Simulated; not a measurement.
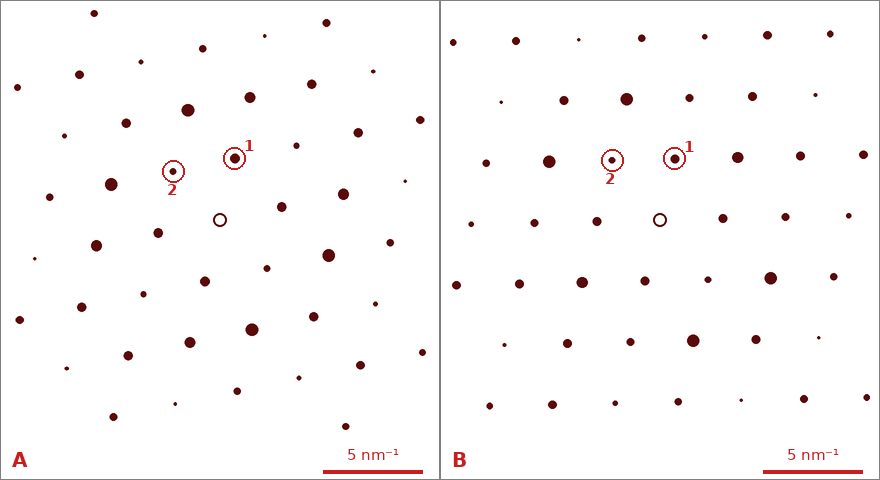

Kinematic electron diffraction patterns (300 kV, B = 0.5 Å², same scale) along [1-10] of the run's own cell, for the start and the end of one relaxation of IrCl4 with the program, DFT, PAW plane waves, lda. k mesh 6×6×6. The start is a generated model structure, and the relaxation ends in the nearest stationary point of its symmetry, not necessarily the ground state. Spot 1 is -1 -1 0 and spot 2 is 0 0 -2 in both.

Start structure:

```
Cl Ir
1.0
    -4.13459    4.13459    3.69236
     4.13459   -4.13459    3.69236
     4.13459    4.13459   -3.69236
Cl Ir
8 2
Direct
  0.35200 0.79500 0.55700
  0.79500 0.73800 0.44300
  0.73800 0.79500 0.94300
  0.79500 0.35200 0.05700
  0.64800 0.20500 0.44300
  0.20500 0.64800 0.94300
  0.26200 0.20500 0.05700
  0.20500 0.26200 0.55700
  0.12500 0.87500 0.25000
  0.87500 0.12500 0.75000
```

> Which pattern belongs to the start structure, and which to the relaxed one?

A is the start: its cell gives d(1) = 3.122 Å, d(2) = 2.924 Å and an angle of 57.7°. B is the relaxed structure, with d(1) = 3.135 Å (+0.4 %), d(2) = 2.574 Å (-12.0 %) and 52.5°.

> Name reflections whose intensity changes strongly on relaxation.

2 2 -2 goes from 3.9 to 67 % of the strongest spot; 2 2 -4 goes from 60 to 15 % of the strongest spot.

> Summarise the relaxation behind the change.

The volume changed by -17.1 % to 20.94 Å³ an atom; with the mean shift removed, the atoms moved by up to 0.20 Å relative to the cell; the space group stayed I4_1/amd (No. 141); the free energy fell by 490 meV an atom. Relaxed cell: a = 6.489 Å, b = 6.489 Å, c = 6.489 Å, α = 111.77°, β = 111.77°, γ = 104.97°.

Timing: the run behind this (10 atoms in its input) took 5.5 min of wall time on 2 threads of Arm Neoverse N1, with a peak memory of 0.68 GiB. The command was `dft run input.yaml --threads 2 --pin off --max-ram 2560MiB --backend cpu --events-out ev --progress --plain --runs-dir out`. The host was shared with other jobs. The program was a development build.
